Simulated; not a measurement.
**CdHg: optical response**

The task, for CdHg: relax the cell, relax to small forces and stress, compute the optical spectrum and estimate band transport.

Program: an electronic-structure code. Level of theory: DFT PBEsol, scalar-relativistic, plane waves, PAW. These are calculated values, not measurements.

### 1 Starting point

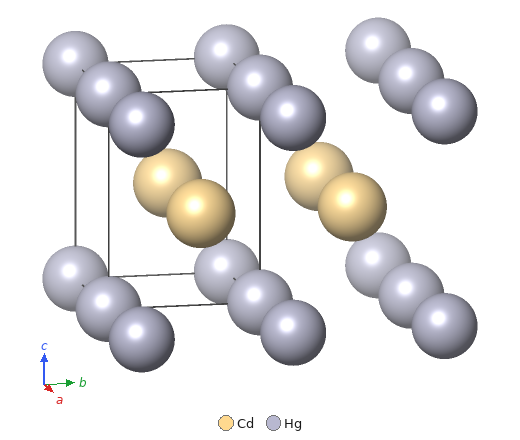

The starting structure, seen slightly off an axis (cadmium orange, mercury light grey). 2×2×1 cells are drawn. Atoms on the faces are drawn again on the opposite ones.

As a file:

```
Cd Hg
1.0
     3.50033    0.00000    0.00000
     0.00000    3.50033    0.00000
     0.00000    0.00000    4.95022
Cd Hg
1 1
Direct
  0.50000 0.50000 0.50000
  0.00000 0.00000 0.00000
```

This is a trial structure built by rule; it need not be a known or stable form of this composition.

### 2 Probe: one point at the start

Input file input.yaml:

```yaml
crystal:
  lattice:
    - [3.5003317229, 0.0, 0.0]
    - [0.0, 3.5003317229, 0.0]
    - [0.0, 0.0, 4.9502165953]
  atoms:
    - { symbol: Cd, position: [0.5, 0.5, 0.5] }
    - { symbol: Hg, position: [0.0, 0.0, 0.0] }
basis:
  ecutwfc: 420
kpoints:
  mp_grid: { grid: [6, 6, 4] }
hamiltonian:
  xc: pbesol
scf:
  occupations: { method: gaussian, width: 0.1 }
output:
  forces: true
  stress: true
  eigenvalues: true
```

What it wrote (excerpt; [...] marks lines left out):

```text
[...]
SCF converged after 7 iterations
Free energy (F): -21851.610902 eV
[...]
E sigma→0 (E₀):  -21851.608765 eV
Entropy (-TS):   -0.004276 eV (-2.138 meV/atom)
Fermi energy:    9.711752 eV
[...]
--- Forces (eV/Å), atoms counted from 1 ---
  atom   1  Cd    -0.00000000    -0.00000000     0.00000000
  atom   2  Hg     0.00000000     0.00000000     0.00000000
[...]
--- Stress (GPa, compression-positive) ---
       -4.991418       0.000000       0.000000
        0.000000      -4.991418       0.000000
        0.000000       0.000000      -5.123107
  P = ⅓ Tr σ = -5.0353 GPa (-50.353 kbar)
--- Band table (eV; the first three rows and the last of 30) ---
  k-point 0: bands = ["-104.7963", "-92.5364", "-53.6245", "-53.6214", "-53.6214", "-53.1857", "-53.1759", "-53.1759", "1.2002", "1.3177", "1.5576", "1.5576", "1.6683", "2.6185", "2.9543", "3.1744", "3.6110", "3.6110", "3.7253", "9.6565", "9.8132", "15.5808", "15.5808", "18.7559"]
[...]
```

Run time: 1.9 s. Hardware: 1 thread of an x86-64 CPU, shared host; peak memory 0.4 GiB.

The probe gives pressure -5.0 GPa, largest force 0.00 eV/Å, gap on this mesh none (metal). By this gap the next run takes a mesh of 12×12×8.

### 3 The relaxation

input.yaml, as its differences from that of step 2:

```diff
@@ -11,3 +11,3 @@
 kpoints:
-  mp_grid: { grid: [6, 6, 4] }
+  mp_grid: { grid: [12, 12, 8] }
 hamiltonian:
@@ -20 +20,6 @@
   eigenvalues: true
+relax:
+  adjacent_minimum: "off"
+  f_tol: 0.005
+  max_steps: 80
+  cell: { stress_tol: 0.05 }
```

What it wrote:

```text
Warning: RAYON_NUM_THREADS=1 ignored (pool sized by the plan → 1); use --threads N
Engine: dft, x86_64-unknown-linux-gnu
Pseudopotentials: kind: paw
Pseudopotential: Cd, paw, valence charge 20, recommended cutoff 420 eV (normal), Cd.paw
Pseudopotential: Hg, paw, valence charge 20, recommended cutoff 420 eV (normal), Hg.paw
Functional definition: PBEsol
  exchange = pbesol_x
  correlation = pbesol_c
Crystal: 2 atoms, lattice volume = 60.652 Å³
Basis set: ecut = 420 eV, 1197 PW (Γ), exchange–correlation on 48×48×72 points (8 copies of the dense FFT grid, shifted against one another)
Bands: 24, of which v1, the nominal top of the filled ones, is band 20 counted from 1 (19 counted from 0)
Symmetry: 16 space group operations
Space group: P4/mmm (ITA 123), of the structure as read, at distance tolerance 3.9e-5 Å
k-points: 140 of 1152
Non-local potential: Cd, projectors of the file, l = 0: 3, l = 1: 2, l = 2: 2, l = 3: 1
Non-local potential: Hg, projectors of the file, l = 0: 3, l = 1: 2, l = 2: 2, l = 3: 1
PAW form: soft (Blöchl's): semilocal exchange-correlation on the pseudo side does not see the compensation charge
PAW frozen core: Cd, regenerated for the run's functional, and the local potential with it (the file was generated under x = pbe(κ = 0.804, μ = 0.2195149727645171), c = pbe(β = 0.06672455060314922))
PAW frozen core: Hg, regenerated for the run's functional, and the local potential with it (the file was generated under x = pbe(κ = 0.804, μ = 0.2195149727645171), c = pbe(β = 0.06672455060314922))
PAW one-centre angular grid: Cd, 590 points (default); XC on 64 Gauss nodes
PAW one-centre angular grid: Hg, 590 points (default); XC on 64 Gauss nodes
Initial density: superposition of atomic densities (neutral atoms: chi_scale 0, normalization atom), corrected by the library's trained network
Initial wavefunctions: pseudopotential atomic-orbital guess
Functional: x = pbesol(κ = 0.804, μ = 0.12345679012345678), c = pbesol(β = 0.046)
SCF iter   1: F=—  HF=-21851.605914 eV  |F-HF|=—  |Δ(HF+E_count)|=         —  Δρ=3.52e-3  dr2=6.79e-3  ethr=1.77e-3  ⟨swp⟩=5.4  Hψ=12610  notcnv=0
preconditioner: auto → Kerker (q_TF=auto, 2.545 Å⁻¹)  [metal: Δε(μ)=0.013 eV  Ē_g=10.686 eV  σ=0.100 eV  W_gap=0.07  n_scr=20 (ndim 8)  ℏωp=23.4 eV  f_vac=0.007  D(μ)=0.94/eV (n_scr^D=2)]
SCF iter   2: F=—  HF=-21851.604606 eV  |F-HF|=—  |Δ(HF+E_count)|=   1.31e-3  Δρ=1.09e-3  dr2=8.38e-4  ethr=1.70e-5  ⟨swp⟩=2.2  Hψ=6428  notcnv=0
SCF iter   3: F=—  HF=-21851.604354 eV  |F-HF|=—  |Δ(HF+E_count)|=   2.52e-4  Δρ=4.08e-4  dr2=1.23e-4  ethr=2.10e-6  ⟨swp⟩=2.0  Hψ=4120  notcnv=0  defer=1
SCF iter   4: F=—  HF=-21851.604327 eV  |F-HF|=—  |Δ(HF+E_count)|=   2.68e-5  Δρ=1.05e-4  dr2=1.41e-5  ethr=3.08e-7  ⟨swp⟩=2.3  Hψ=4932  notcnv=0  defer=3
SCF iter   5: F=—  HF=-21851.604325 eV  |F-HF|=—  |Δ(HF+E_count)|=   2.26e-6  Δρ=4.02e-5  dr2=2.67e-6  ethr=3.51e-8  ⟨swp⟩=2.3  Hψ=4931  notcnv=0  defer=3
SCF iter   6: F=—  HF=-21851.604325 eV  |F-HF|=—  |Δ(HF+E_count)|=   6.24e-7  Δρ=1.64e-5  dr2=2.48e-7  ethr=6.68e-9  ⟨swp⟩=2.0  Hψ=3874  notcnv=0  defer=3
SCF iter   7: F=-21851.604325 eV  HF=-21851.604325 eV  |F-HF|=1.07e-8  |Δ(HF+E_count)|=   2.92e-8  Δρ=6.07e-6  dr2=3.12e-8  ethr=2.50e-10  ⟨swp⟩=4.4  Hψ=11012  notcnv=0
SCF 1 converged in 7 iterations: F = -21851.604325 eV  dr2 = 3.12e-8
relax step   1: F+E_penalty+E_count = -21851.60432451 eV  Δ(F+E_penalty+E_count) = +0.000e0 eV  max|allowed force component| = 5.682e-29 eV/Å  Δτ_max = 0.0000 Å  P = -5.275 GPa  Ω = 60.652 Å³  (7 SCF iters, dr2 threshold 1.00e-7 eV, accepted)
Crystal: 2 atoms, lattice volume = 53.062 Å³
Basis set: ecut = 420 eV, 1055 PW (Γ), exchange–correlation on 48×48×72 points (8 copies of the dense FFT grid, shifted against one another)
Initial density: handed on by an earlier stage of this run
Initial wavefunctions: those handed on with the density
iter 1 solved again at ethr=9.13e-5 eV; its pass at ethr=3.10e-3 eV (dr2=3.65e-2 eV) is discarded
SCF iter   1: F=—  HF=-21851.879004 eV  |F-HF|=—  |Δ(HF+E_count)|=         —  Δρ=6.57e-3  dr2=3.85e-2  ethr=9.13e-5  ⟨swp⟩=1.0  Hψ=16296  notcnv=0
preconditioner: auto → Kerker (q_TF=auto, 2.603 Å⁻¹)  [metal: Δε(μ)=0.019 eV  Ē_g=11.254 eV  σ=0.100 eV  W_gap=0.11  n_scr=14 (ndim 8)  ℏωp=25.0 eV  f_vac=0.000  D(μ)=0.68/eV (n_scr^D=2)]
SCF iter   2: F=—  HF=-21851.871138 eV  |F-HF|=—  |Δ(HF+E_count)|=   7.87e-3  Δρ=3.49e-3  dr2=1.23e-2  ethr=9.13e-5  ⟨swp⟩=1.4  Hψ=3427  notcnv=0
SCF iter   3: F=—  HF=-21851.868006 eV  |F-HF|=—  |Δ(HF+E_count)|=   3.13e-3  Δρ=1.08e-3  dr2=7.22e-4  ethr=3.08e-5  ⟨swp⟩=2.0  Hψ=4298  notcnv=0
SCF iter   4: F=—  HF=-21851.867973 eV  |F-HF|=—  |Δ(HF+E_count)|=   3.30e-5  Δρ=2.21e-4  dr2=7.00e-5  ethr=1.81e-6  ⟨swp⟩=2.3  Hψ=6134  notcnv=0
SCF iter   5: F=—  HF=-21851.867995 eV  |F-HF|=—  |Δ(HF+E_count)|=   2.13e-5  Δρ=7.74e-5  dr2=7.17e-6  ethr=1.75e-7  ⟨swp⟩=2.0  Hψ=4230  notcnv=0
SCF iter   6: F=—  HF=-21851.867993 eV  |F-HF|=—  |Δ(HF+E_count)|=   1.35e-6  Δρ=3.68e-5  dr2=6.57e-7  ethr=1.79e-8  ⟨swp⟩=2.1  Hψ=4725  notcnv=0
SCF iter   7: F=-21851.867993 eV  HF=-21851.867993 eV  |F-HF|=1.51e-8  |Δ(HF+E_count)|=   1.40e-7  Δρ=1.21e-5  dr2=9.21e-8  ethr=5.00e-10  ⟨swp⟩=5.7  Hψ=13641  notcnv=0
SCF 2 converged in 7 iterations: F = -21851.867993 eV  dr2 = 9.21e-8
relax step   2: F+E_penalty+E_count = -21851.86799303 eV  Δ(F+E_penalty+E_count) = -2.637e-1 eV  max|allowed force component| = 1.274e-28 eV/Å  Δτ_max = 0.0000 Å  P = -5.358 GPa  Ω = 53.062 Å³  energy of the carried Pulay correction = +1.559e-3 eV  (7 SCF iters, dr2 threshold 2.00e-7 eV, accepted)
Crystal: 2 atoms, lattice volume = 46.333 Å³
Basis set: ecut = 420 eV, 903 PW (Γ), exchange–correlation on 48×48×72 points (8 copies of the dense FFT grid, shifted against one another)
iter 1 solved again at ethr=1.16e-4 eV; its pass at ethr=3.10e-3 eV (dr2=4.63e-2 eV) is discarded
SCF iter   1: F=—  HF=-21852.071478 eV  |F-HF|=—  |Δ(HF+E_count)|=         —  Δρ=7.84e-3  dr2=4.82e-2  ethr=1.16e-4  ⟨swp⟩=1.0  Hψ=16422  notcnv=0
preconditioner: auto → Kerker (q_TF=auto, 2.662 Å⁻¹)  [metal: Δε(μ)=0.011 eV  Ē_g=11.981 eV  σ=0.100 eV  W_gap=0.06  n_scr=14 (ndim 8)  ℏωp=26.7 eV  f_vac=0.000  D(μ)=0.55/eV (n_scr^D=2)]
SCF iter   2: F=—  HF=-21852.061154 eV  |F-HF|=—  |Δ(HF+E_count)|=   1.03e-2  Δρ=4.11e-3  dr2=1.51e-2  ethr=1.16e-4  ⟨swp⟩=1.2  Hψ=3391  notcnv=0
SCF iter   3: F=—  HF=-21852.057041 eV  |F-HF|=—  |Δ(HF+E_count)|=   4.11e-3  Δρ=1.26e-3  dr2=8.22e-4  ethr=3.78e-5  ⟨swp⟩=2.0  Hψ=4292  notcnv=0
SCF iter   4: F=—  HF=-21852.056965 eV  |F-HF|=—  |Δ(HF+E_count)|=   7.66e-5  Δρ=2.71e-4  dr2=9.48e-5  ethr=2.06e-6  ⟨swp⟩=2.3  Hψ=5366  notcnv=0  defer=1
SCF iter   5: F=—  HF=-21852.056945 eV  |F-HF|=—  |Δ(HF+E_count)|=   1.95e-5  Δρ=1.01e-4  dr2=8.00e-6  ethr=2.37e-7  ⟨swp⟩=2.0  Hψ=4228  notcnv=0  defer=1
SCF iter   6: F=—  HF=-21852.056943 eV  |F-HF|=—  |Δ(HF+E_count)|=   1.95e-6  Δρ=4.45e-5  dr2=1.15e-6  ethr=2.00e-8  ⟨swp⟩=2.1  Hψ=5008  notcnv=0  defer=1
SCF iter   7: F=-21852.056943 eV  HF=-21852.056943 eV  |F-HF|=2.65e-8  |Δ(HF+E_count)|=   3.45e-7  Δρ=1.49e-5  dr2=1.03e-7  ethr=5.00e-10  ⟨swp⟩=6.0  Hψ=13803  notcnv=0
SCF 3 converged in 7 iterations: F = -21852.056943 eV  dr2 = 1.03e-7
relax step   3: F+E_penalty+E_count = -21852.05694292 eV  Δ(F+E_penalty+E_count) = -1.889e-1 eV  max|allowed force component| = 1.302e-29 eV/Å  Δτ_max = 0.0000 Å  P = -2.878 GPa  Ω = 46.333 Å³  energy of the carried Pulay correction = +3.126e-3 eV  (7 SCF iters, dr2 threshold 2.00e-7 eV, accepted)
[... from here on, the SCF cycles and remarks between the steps are left out ...]
relax step   4: F+E_penalty+E_count = -21852.05025427 eV  Δ(F+E_penalty+E_count) = +6.689e-3 eV  max|allowed force component| = 4.792e-29 eV/Å  Δτ_max = 0.0000 Å  P = +4.726 GPa  Ω = 40.396 Å³  energy of the carried Pulay correction = +4.683e-3 eV  (7 SCF iters, dr2 threshold 2.00e-7 eV, rejected (line search))
relax step   5: F+E_penalty+E_count = -21852.08688579 eV  Δ(F+E_penalty+E_count) = -2.994e-2 eV  max|allowed force component| = 2.199e-29 eV/Å  Δτ_max = 0.0000 Å  P = -0.681 GPa  Ω = 43.869 Å³  energy of the carried Pulay correction = +3.751e-3 eV  (10 SCF iters, accepted)
relax step   6: F+E_penalty+E_count = -21852.08853459 eV  Δ(F+E_penalty+E_count) = -1.649e-3 eV  max|allowed force component| = 3.944e-31 eV/Å  Δτ_max = 0.0000 Å  P = -0.011 GPa  Ω = 43.299 Å³  energy of the carried Pulay correction = +3.900e-3 eV  (5 SCF iters, dr2 threshold 2.00e-7 eV, accepted)
relax step   7: F+E_penalty+E_count = -21852.08890744 eV  Δ(F+E_penalty+E_count) = -3.728e-4 eV  max|allowed force component| = 1.242e-29 eV/Å  Δτ_max = 0.0000 Å  P = +0.120 GPa  Ω = 43.201 Å³  energy of the carried Pulay correction = +3.926e-3 eV  (5 SCF iters, dr2 threshold 6.71e-8 eV, accepted)
relax step   8: F+E_penalty+E_count = -21852.08470606 eV  Δ(F+E_penalty+E_count) = +4.201e-3 eV  max|allowed force component| = 3.155e-30 eV/Å  Δτ_max = 0.0000 Å  P = +1.106 GPa  Ω = 42.611 Å³  energy of the carried Pulay correction = +4.084e-3 eV  (6 SCF iters, dr2 threshold 1.15e-7 eV, rejected (line search))
relax step   9: F+E_penalty+E_count = -21852.08364468 eV  Δ(F+E_penalty+E_count) = +5.263e-3 eV  max|allowed force component| = 1.311e-29 eV/Å  Δτ_max = 0.0000 Å  P = -1.497 GPa  Ω = 44.750 Å³  energy of the carried Pulay correction = +3.526e-3 eV  (10 SCF iters, rejected (line search))
relax step  10: F+E_penalty+E_count = -21852.08990117 eV  Δ(F+E_penalty+E_count) = -9.937e-4 eV  max|allowed force component| = 2.850e-29 eV/Å  Δτ_max = 0.0000 Å  P = +0.157 GPa  Ω = 43.243 Å³  energy of the carried Pulay correction = +3.916e-3 eV  (10 SCF iters, accepted)
relax step  11: F+E_penalty+E_count = -21852.08944897 eV  Δ(F+E_penalty+E_count) = +4.522e-4 eV  max|allowed force component| = 2.958e-31 eV/Å  Δτ_max = 0.0000 Å  P = -0.066 GPa  Ω = 43.475 Å³  energy of the carried Pulay correction = +3.856e-3 eV  (6 SCF iters, dr2 threshold 1.25e-7 eV, rejected (line search))
relax step  12: F+E_penalty+E_count = -21852.09029036 eV  Δ(F+E_penalty+E_count) = -3.892e-4 eV  max|allowed force component| = 6.409e-30 eV/Å  Δτ_max = 0.0000 Å  P = -0.001 GPa  Ω = 43.401 Å³  energy of the carried Pulay correction = +3.875e-3 eV  (9 SCF iters, accepted)
relax step  13: F+E_penalty+E_count = -21852.09045204 eV  Δ(F+E_penalty+E_count) = -1.617e-4 eV  max|allowed force component| = 1.122e-28 eV/Å  Δτ_max = 0.0000 Å  P = -0.070 GPa  Ω = 43.472 Å³  energy of the carried Pulay correction = +3.856e-3 eV  (6 SCF iters, dr2 threshold 2.08e-8 eV, accepted)
relax step  14: F+E_penalty+E_count = -21852.09049616 eV  Δ(F+E_penalty+E_count) = -4.412e-5 eV  max|allowed force component| = 6.705e-30 eV/Å  Δτ_max = 0.0000 Å  P = -0.002 GPa  Ω = 43.415 Å³  energy of the carried Pulay correction = +3.871e-3 eV  (5 SCF iters, dr2 threshold 3.09e-8 eV, accepted)
relax step  15: F+E_penalty+E_count = -21852.09052945 eV  Δ(F+E_penalty+E_count) = -3.329e-5 eV  max|allowed force component| = 1.390e-29 eV/Å  Δτ_max = 0.0000 Å  P = +0.005 GPa  Ω = 43.411 Å³  energy of the carried Pulay correction = +3.872e-3 eV  (5 SCF iters, dr2 threshold 6.84e-9 eV, accepted)
Basis set: ecut = 420 eV, 845 PW (Γ), exchange–correlation on 48×48×60 points (8 copies of the dense FFT grid, shifted against one another)
Initial wavefunctions: pseudopotential atomic-orbital guess (no wavefunctions were taken with the density)
iter 1 solved again at ethr=4.02e-8 eV; its pass at ethr=3.10e-3 eV (dr2=1.61e-5 eV) is discarded
SCF iter   1: F=—  HF=-21852.088077 eV  |F-HF|=—  |Δ(HF+E_count)|=         —  Δρ=5.13e-4  dr2=1.62e-5  ethr=4.02e-8  ⟨swp⟩=3.1  Hψ=21287  notcnv=0
SCF iter   2: F=—  HF=-21852.088100 eV  |F-HF|=—  |Δ(HF+E_count)|=   2.27e-5  Δρ=2.60e-4  dr2=4.18e-6  ethr=4.02e-8  ⟨swp⟩=2.8  Hψ=6812  notcnv=0
SCF iter   3: F=—  HF=-21852.088102 eV  |F-HF|=—  |Δ(HF+E_count)|=   2.41e-6  Δρ=5.13e-5  dr2=2.59e-7  ethr=1.04e-8  ⟨swp⟩=2.2  Hψ=6161  notcnv=0
SCF iter   4: F=—  HF=-21852.088097 eV  |F-HF|=—  |Δ(HF+E_count)|=   5.15e-6  Δρ=3.98e-6  dr2=3.97e-9  ethr=6.48e-10  ⟨swp⟩=2.1  Hψ=4975  notcnv=0
SCF iter   5: F=—  HF=-21852.088097 eV  |F-HF|=—  |Δ(HF+E_count)|=   2.74e-9  Δρ=1.66e-6  dr2=5.95e-10  ethr=9.93e-12  ⟨swp⟩=2.1  Hψ=5764  notcnv=0
SCF iter   6: F=—  HF=-21852.088097 eV  |F-HF|=—  |Δ(HF+E_count)|=  1.46e-11  Δρ=2.86e-7  dr2=4.97e-11  ethr=1.49e-12  ⟨swp⟩=2.0  Hψ=4984  notcnv=0
SCF iter   7: F=-21852.088097 eV  HF=-21852.088097 eV  |F-HF|=3.64e-12  |Δ(HF+E_count)|=  1.09e-11  Δρ=7.78e-8  dr2=3.50e-12  ethr=1.00e-12  ⟨swp⟩=5.0  Hψ=13839  notcnv=0
SCF 16 converged in 7 iterations: F = -21852.088097 eV  dr2 = 3.50e-12
relax step  16: F+E_penalty+E_count = -21852.08809693 eV  Δ(F+E_penalty+E_count) = +2.433e-3 eV  max|allowed force component| = 1.864e-29 eV/Å  Δτ_max = 0.0000 Å  P = -0.029 GPa  Ω = 43.411 Å³  stress off target by 4.45e-2 GPa  SCF on the basis re-selected at this cell (its energy is not comparable with the rows above)  (7 SCF iters)
basis re-selected at this cell: Δ(F+E_penalty+E_count) = +2.433e-3 eV, ΔP = -0.034 GPa vs the last step (what re-selecting the basis moved, of the pressure what is left beyond the Pulay correction that the steps carried, after the strain that the cell walked since its last selection, with what the two solves' SCF thresholds leave and, on support functions, any second-order correction that the steps lacked; it is no measure of the basis error at this ecutwfc). The dense FFT grid was sized anew with the basis: this SCF ran on 24×24×30 points, the steps before it on 24×24×36, so part of this shift can come from that change (see relax.cell in the input reference). This SCF's stress stands 4.45e-2 GPa from its target on what of the cell is left free (relax.cell.stress_tol is 5.00e-2 GPa) and its largest allowed force component is 1.86e-29 eV/Å (relax.f_tol is 5.00e-3 eV/Å): within both
SCF converged after 7 iterations
Free energy (F): -21852.088097 eV
Harris-Foulkes:  -21852.088097 eV  (|F-HF|=3.64e-12)
Internal energy: -21852.085323 eV  (E = F + TS)
E sigma→0 (E₀):  -21852.086710 eV
Entropy (-TS):   -0.002774 eV (-1.387 meV/atom)
Fermi energy:    15.451332 eV
--- Per-component energies (eV) ---
  E_band       = -757.028211
  E_kinetic    = 1109.510474
  E_local      = -5290.540960  (includes V_loc(G=0)·N_el)
  E_nonlocal   = 110.954417
  E_hartree    = 2389.681882
  E_xc         = -395.313467
  E_vxc        = -483.941254  (∫ρ·V_xc dr)
  E_paw        = -13813.557200  (= ΣΔE_a)
  E_vpaw       = -982.375597  (= ΣTr[D̂ρ^β])
  E_aug_tail   = 0.000882  (compensation charges beyond the density's cutoff)
  E_ewald      = -5963.491961
  E_core_change = 0.670611  (= ΣΔE_core)
  E_smearing   = -0.002774  (= −TS)
  E_closure    = -0.000000  (closes the sum)
  Σ components = -21852.088097   (vs F -21852.088097, Δ=0.00e0)
--- Forces (eV/Å), atoms counted from 1 ---
  atom   1  Cd     0.00000000     0.00000000     0.00000000
  atom   2  Hg     0.00000000     0.00000000     0.00000000
  max |Σ_I F_I| component: 3.85e-29 eV/Å
--- Stress (GPa, compression-positive) ---
       -0.021622      -0.000000       0.000000
       -0.000000      -0.021622       0.000000
        0.000000       0.000000      -0.044479
  P = ⅓ Tr σ = -0.0292 GPa (-0.292 kbar)
--- Band table (eV; the first three rows and the last of 140) ---
  k-point 0: bands = ["-99.8076", "-87.2999", "-48.3858", "-48.3819", "-48.3819", "-48.1958", "-48.1682", "-48.1682", "5.9775", "6.0388", "6.1424", "6.6579", "6.6579", "6.9476", "7.7647", "8.1974", "8.8790", "8.8790", "8.9619", "15.5818", "17.8726", "21.2911", "21.2911", "25.8677"]
  k-point 1: bands = ["-99.8076", "-87.2999", "-48.3854", "-48.3818", "-48.3818", "-48.1962", "-48.1683", "-48.1683", "6.0591", "6.1025", "6.2098", "6.6769", "6.6769", "6.9543", "7.7392", "8.1813", "8.8297", "8.8297", "8.9528", "14.1490", "19.5407", "21.5402", "21.5402", "25.8995"]
  k-point 2: bands = ["-99.8076", "-87.2999", "-48.3846", "-48.3816", "-48.3816", "-48.1973", "-48.1685", "-48.1685", "6.1109", "6.2578", "6.5860", "6.7260", "6.7260", "6.9709", "7.6751", "8.1675", "8.7091", "8.7091", "8.9308", "12.2172", "22.1520", "22.2604", "22.2604", "26.0443"]
  k-point 139: bands = ["-99.8069", "-87.2988", "-48.3926", "-48.3926", "-48.3816", "-48.1961", "-48.1855", "-48.1855", "6.2499", "6.4277", "6.4277", "6.9585", "7.2593", "7.5801", "7.8445", "7.8445", "8.7679", "9.3593", "15.3587", "17.0617", "17.6752", "17.6752", "18.2316", "18.2316"]
--- Relaxed structure (15 steps of the walk, 11 accepted, 1 SCFs on fresh bases) ---
  F+E_penalty+E_count = -21852.08809693 eV   max|allowed force component| = 1.864e-29 eV/Å   (the final SCF, on the basis selected at the relaxed cell)
  cell:  # Å, volume = 43.4105 Å³
    - [3.2285238712375524, 2.3592367131934497e-33, 0.0]
    - [2.3592367131934497e-33, 3.228523871237552, 0.0]
    - [0.0, 0.0, 4.164733270272783]
  atoms:
    - { symbol: Cd, position: [0.49999999999999994, 0.5, 0.49999999999999994] }
    - { symbol: Hg, position: [2.1563911431932907e-34, -2.5777827221004954e-35, 0.0] }
```

It took 1.7 min on 1 thread of an x86-64 CPU, shared host; peak memory 0.53 GiB.

The steps of the relaxation:

```csv
step,energy from step 1 (eV/cell),largest force component (eV/Å),pressure (GPa),volume (Å³)
1,0.0000,0.0000,-5.27,60.65
2,-0.2637,0.0000,-5.36,53.06
3,-0.4526,0.0000,-2.88,46.33
4,-0.4459,0.0000,4.73,40.40
5,-0.4826,0.0000,-0.68,43.87
6,-0.4842,0.0000,-0.01,43.30
7,-0.4846,0.0000,0.12,43.20
8,-0.4804,0.0000,1.11,42.61
9,-0.4793,0.0000,-1.50,44.75
10,-0.4856,0.0000,0.16,43.24
11,-0.4851,0.0000,-0.07,43.48
12,-0.4860,0.0000,0.00,43.40
13,-0.4861,0.0000,-0.07,43.47
14,-0.4862,0.0000,0.00,43.41
15,-0.4862,0.0000,0.01,43.41
16,-0.4838,0.0000,-0.03,43.41
```

Step 1 is the start. Step 16 repeats the geometry before it on a plane-wave basis chosen anew for that cell, so its energy need not be comparable with the rows above. The walk judges its steps with a correction for the finite basis (Pulay term) that this column leaves out, so accepted steps can climb here and lower ones be refused.

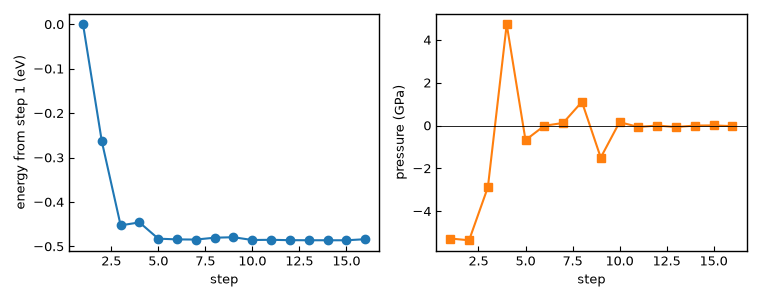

Energy and pressure along the relaxation.

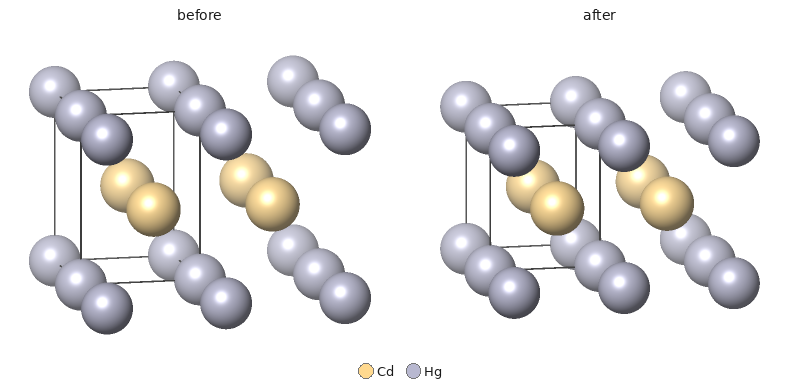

Before and after, at one scale.

|  | before | after | change |
| --- | --- | --- | --- |
| a (Å) | 3.500 | 3.229 | -7.8 % |
| b (Å) | 3.500 | 3.229 | -7.8 % |
| c (Å) | 4.950 | 4.165 | -15.9 % |
| volume (Å³/atom) | 30.33 | 21.71 | -28.4 % |
| shortest distance (Å) | 3.500 | 3.090 | -11.7 % |
| space group (0.01 Å) | P4/mmm | P4/mmm | same |

Forces and stress were held to the start's 16 operations: a distortion of lower symmetry was not tested.

(Continued in part 2 of 3.)
